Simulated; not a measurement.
**Al2H6NO4 (doublet): density, localisation and related maps**

Input file:

```
crystal:
  periodic: [false, false, false]
  atoms:
    - {symbol: Al, position_ang: [-0.030519, 0.964363, 0.174256]}
    - {symbol: O, position_ang: [-0.426564, -0.554548, 1.160516]}
    - {symbol: Al, position_ang: [-1.114419, -1.630547, -0.179376]}
    - {symbol: O, position_ang: [0.060000, -2.855766, -0.424955]}
    - {symbol: O, position_ang: [-0.790552, -0.088359, -1.142291]}
    - {symbol: O, position_ang: [-0.962144, 2.330091, 0.581535]}
    - {symbol: H, position_ang: [0.198564, -0.907103, 1.796240]}
    - {symbol: N, position_ang: [1.705666, 1.252047, -0.017724]}
    - {symbol: H, position_ang: [-0.187662, -3.738758, -0.693158]}
    - {symbol: H, position_ang: [-1.142719, 0.186183, -1.986817]}
    - {symbol: H, position_ang: [-1.814001, 2.283034, 1.007780]}
    - {symbol: H, position_ang: [2.360487, 0.622154, -0.448673]}
    - {symbol: H, position_ang: [2.143864, 2.137209, 0.172669]}
basis:
  gaussian: {orbitals: def2-TZVPP}
magnetization: {spin_polarized: true, initial_magnetization: 1}
hamiltonian: {xc: pbe0, dispersion: d4}
output: {orbitals: {seedname: orbitals}}
```

Run with:

```sh
dft run in.yaml --threads 4 --pin off --events-out ev --progress --plain --max-ram 41984MiB --backend cuda --devices 0, --max-vram 37GiB
```

The product side of a reaction path; geometry: PBE0-D4/def2-TZVP.

Computed with an electronic-structure code, UKS PBE0-D4/def2-TZVPP.

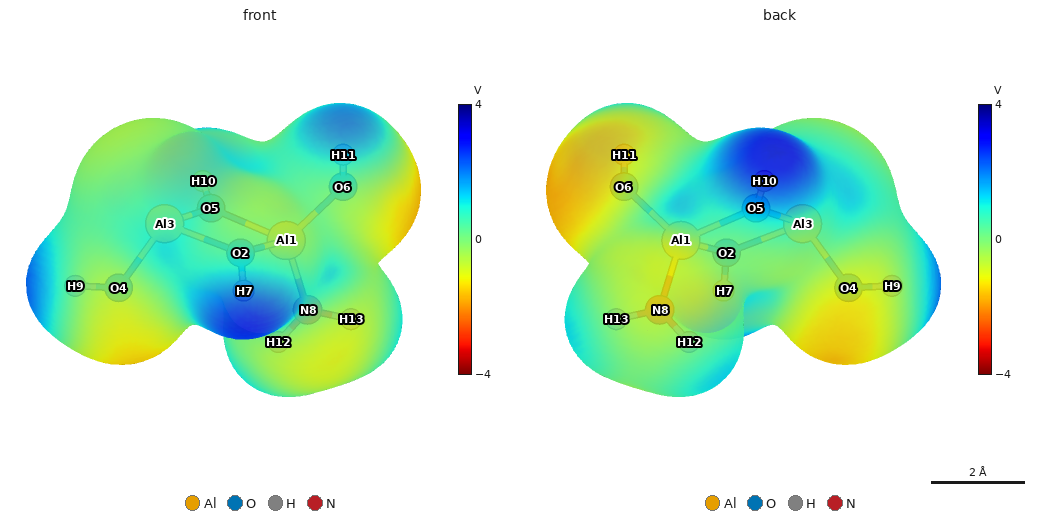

Figure 1. The molecular electrostatic potential painted on the density surface at 0.002 e/bohr³, seen from the front and from behind; the colour scale runs from red (negative) to blue (positive).

Q: Where is the surface potential most negative and most positive?

A: The most negative region (about −1.8 V) lies over O6, the most positive (about +3.1 V) over H10. O6 is a likely acceptor of a hydrogen bond.

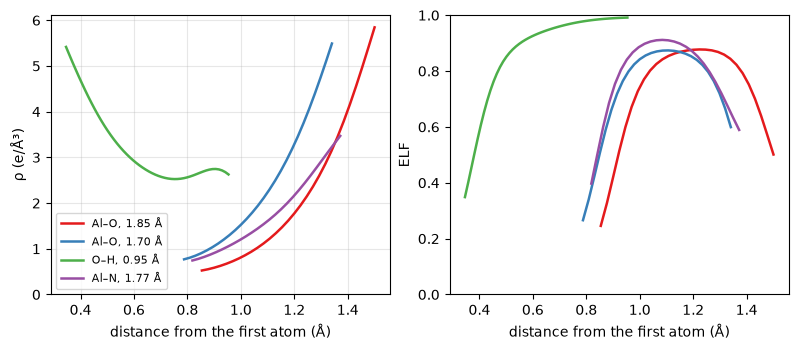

Figure 2. Total electron density and ELF along straight lines between neighbouring atoms. The curves leave out the atomic cores.

Q: What can be read from the curves?

A: Al–O (1.85 Å): the density is about 0.63 e/Å³ at the midpoint; the ELF peaks at about 0.90 in the valence shell of O, 0.6 Å from its nucleus, and is about 0.50 at the midpoint.
Al–O (1.70 Å): the density is about 0.9 e/Å³ at the midpoint; the ELF peaks at about 0.85 in the valence shell of O, 0.6 Å from its nucleus, and is about 0.50 at the midpoint.
O–H (0.95 Å): the density is about 3.8 e/Å³ at the midpoint; the ELF climbs to about 1 towards the hydrogen, as it does in any bond to H (a covalent bond by its length).
Al–N (1.77 Å): ρ at the midpoint is about 0.87 e/Å³; the ELF peaks at about 0.90 between the atoms, as expected for a shared but strongly polarised pair.

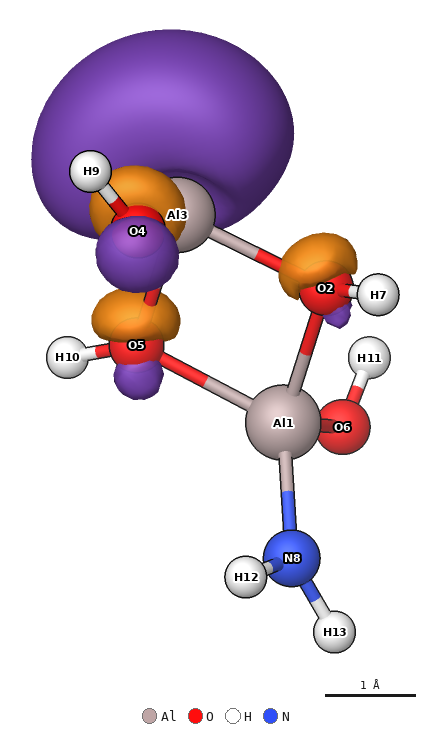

Figure 3. The HOMO (α) at ±0.15 Å⁻³ᐟ² (orange and purple are the two phases), seen at an oblique angle.

Q: What is the character of this orbital?

A: By Hirshfeld shares it lies mainly on Al3 (about 75 %) and O4 (about 10 %). Its energy is −5.23 eV.

The PBE0-D4/def2-TZVPP run behind this (13 atoms in its input) took 2.1 s of wall time on one NVIDIA H100 GPU, with 4 threads of AMD EPYC 7R13. The host and GPU were shared, so the time is rough. The program was a development build.
